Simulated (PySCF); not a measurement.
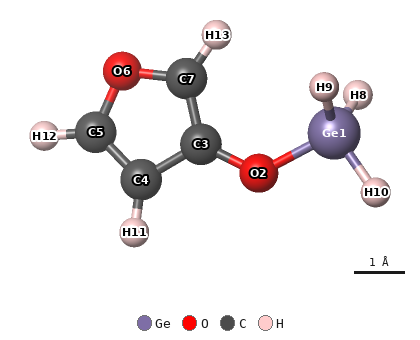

*The structure (ball-and-stick view, seen at a tilt; atoms are numbered from 1 in the order of the input). Sticks mark near contacts.*

Bond lengths as drawn: C–C 1.36 to 1.42 Å, C–H 1.07 Å, C–O 1.34 to 1.35 Å, Ge–H 1.49 to 1.50 Å and Ge–O 1.76 Å.

## NMR shielding calculation, with input and output: C₄H₆GeO₂

System: C₄H₆GeO₂, SMILES [GeH3][O]c1ccoc1.
Method: GIAO PBE0/pcSseg-1 NMR shielding, non-relativistic, gas phase (PySCF 2.14.0).

The geometry comes from this level: GFN2-xTB. Figures and captions count atoms from 1; the log counts them from 0 in places.

**The input**
```
{"job": {"kind": "nmr", "xc": "PBE0", "basis": "pcSseg-1"}, "charge": 0, "multiplicity": 1}
Ge     2.493945    -0.034293    -0.032122
O      0.941064    -0.513126    -0.695032
C     -0.282352    -0.170823    -0.236666
C     -1.509989    -0.601111    -0.813837
C     -2.486126    -0.033708    -0.057033
O     -1.963548     0.704476     0.931923
C     -0.620799     0.620472     0.821753
H      2.621498     1.461654    -0.077351
H      2.608009    -0.525311     1.382002
H      3.389790    -0.739493    -0.987091
H     -1.624514    -1.238041    -1.665507
H     -3.554980    -0.080442    -0.122062
H     -0.016386     1.150232     1.533293
```

The first line tells a small driver script what to run in PySCF; the rest is the geometry in Å.

Hardware: 1 CPU thread, shared host.

Launched with:
```bash
OMP_NUM_THREADS=1 python <driver script> task.json out
```

**Log**
```
coarse grid: 53328 points
cycle   1  E = -2382.4650371026  dE =  7.421e-01  |g| = 1.092e+00  |ddm| = 3.580e+00
cycle   2  E = -2382.3011975759  dE =  1.638e-01  |g| = 1.421e+00  |ddm| = 1.543e+00
cycle   3  E = -2382.5784781736  dE = -2.773e-01  |g| = 2.679e-01  |ddm| = 1.141e+00
cycle   4  E = -2382.5906090474  dE = -1.213e-02  |g| = 8.547e-02  |ddm| = 2.419e-01
cycle   5  E = -2382.5915974399  dE = -9.884e-04  |g| = 3.289e-02  |ddm| = 7.953e-02
cycle   6  E = -2382.5918086238  dE = -2.112e-04  |g| = 7.516e-03  |ddm| = 2.764e-02
cycle   7  E = -2382.5918185355  dE = -9.912e-06  |g| = 1.367e-03  |ddm| = 6.044e-03
final grid: 112520 points
cycle   8  E = -2382.5918293806  dE =  6.524e-07  |g| = 2.145e-03  |ddm| = 2.903e-03
cycle   9  E = -2382.5918273647  dE =  2.016e-06  |g| = 3.584e-03  |ddm| = 4.261e-03
cycle  10  E = -2382.5918304883  dE = -3.124e-06  |g| = 2.510e-04  |ddm| = 2.741e-03
cycle  11  E = -2382.5918305006  dE = -1.229e-08  |g| = 4.083e-05  |ddm| = 1.862e-04
cycle  12  E = -2382.5918305009  dE = -3.083e-10  |g| = 1.165e-05  |ddm| = 3.836e-05
```

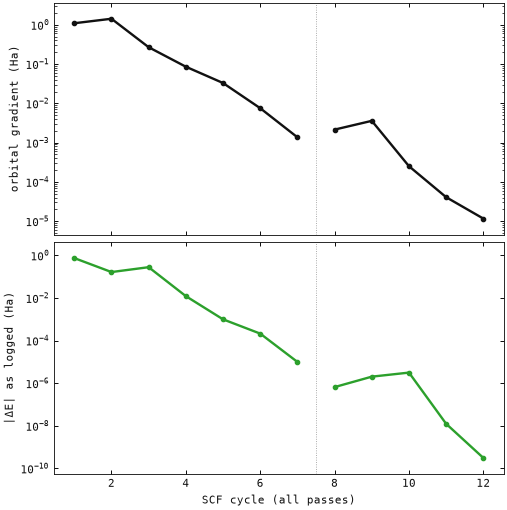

*Convergence of the self-consistent field: orbital gradient and size of the energy change against the SCF cycle. The dotted line marks the change from a coarse to the final integration grid.*

The first 7 cycles use a coarse grid, the final grid takes over at cycle 8, and the field converges after 12 cycles in all.

```
converged SCF energy = -2382.5918305009

GIAO shielding tensors (ppm)
atom      isotropic    diamagn.    paramagn.     s11        s22        s33       span
  0 Ge    1412.031    2756.498   -1344.467   1297.095   1304.711   1634.288    337.193
  1 O      286.241     403.967    -117.726    203.887    286.426    368.409    164.521
  2 C       29.216     249.936    -220.720    -34.745     26.350     96.043    130.787
  3 C       74.147     253.124    -178.977     -3.718     72.487    153.672    157.390
  4 C       40.504     252.794    -212.290    -34.255     45.130    110.637    144.892
  5 O       66.656     396.708    -330.052    -75.799      2.721    273.047    348.846
  6 C       59.998     258.305    -198.307      1.968     62.662    115.362    113.394
  7 H       26.646      28.996      -2.350     20.393     22.360     37.186     16.793
  8 H       26.659      29.004      -2.345     20.410     22.364     37.203     16.793
  9 H       26.818      28.629      -1.811     19.434     22.776     38.244     18.810
 10 H       25.221      31.386      -6.165     23.167     25.382     27.115      3.948
 11 H       24.426      29.307      -4.881     21.481     25.296     26.501      5.020
 12 H       24.589      33.251      -8.662     21.307     24.268     28.194      6.887
```

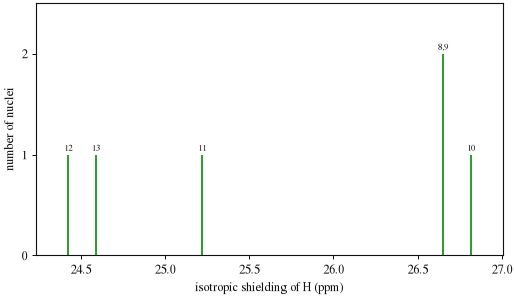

*Isotropic shieldings of the hydrogen nuclei in this fixed geometry, labelled by atom number; shielding grows to the right, so chemical shift grows to the left.*

The least shielded is H12 (24.4 ppm), the most shielded H10 (26.8 ppm).

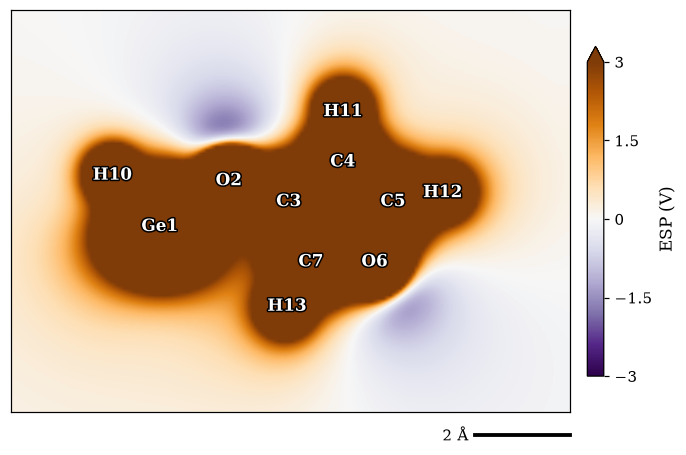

*Molecular electrostatic potential on the plane of atoms C5, O6 and C7.*

The section cuts through Ge, O, C and H sites.

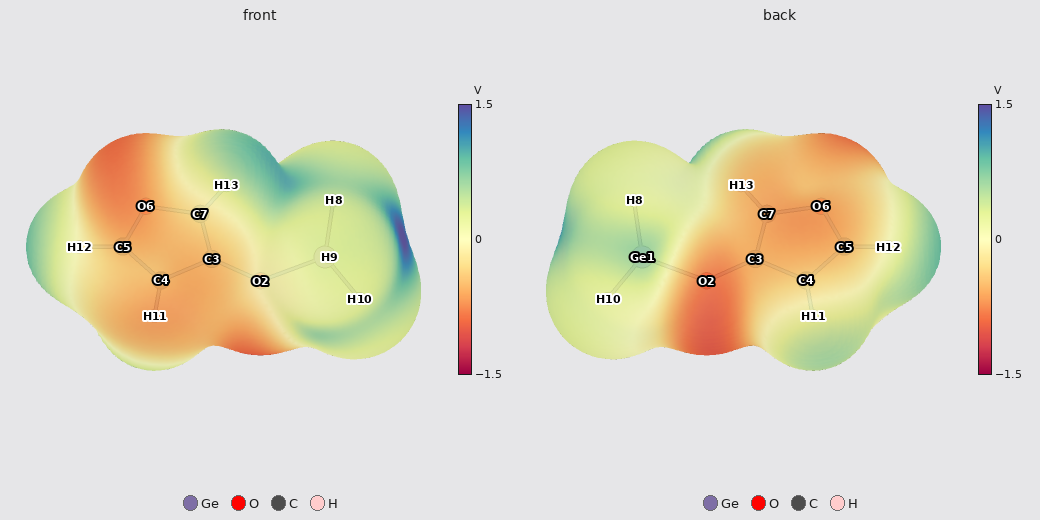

*The electrostatic potential painted on the density surface at 0.001 e/bohr³, seen at a tilt and from behind; the colour scale runs from red (negative) to blue (positive).*

Its dipole moment is 1.29 D.

**Key numbers**

```tsv
quantity	value
outcome	converged
total energy	−2382.591831 hartree
HOMO	−6.26 eV
LUMO	0.19 eV
dipole moment	1.29 D
isotropic shielding, Ge	1412.0 ppm
isotropic shielding, O	66.7 to 286.2 ppm
isotropic shielding, C	29.2 to 74.1 ppm
isotropic shielding, H	24.4 to 26.8 ppm
wall time	29 s
peak memory	0.84 GiB
```

**Remarks**

Spin–orbit coupling is left out, which matters for the heavy atoms.

Hardware: one thread of Arm Neoverse V1. The machine was shared with other jobs.
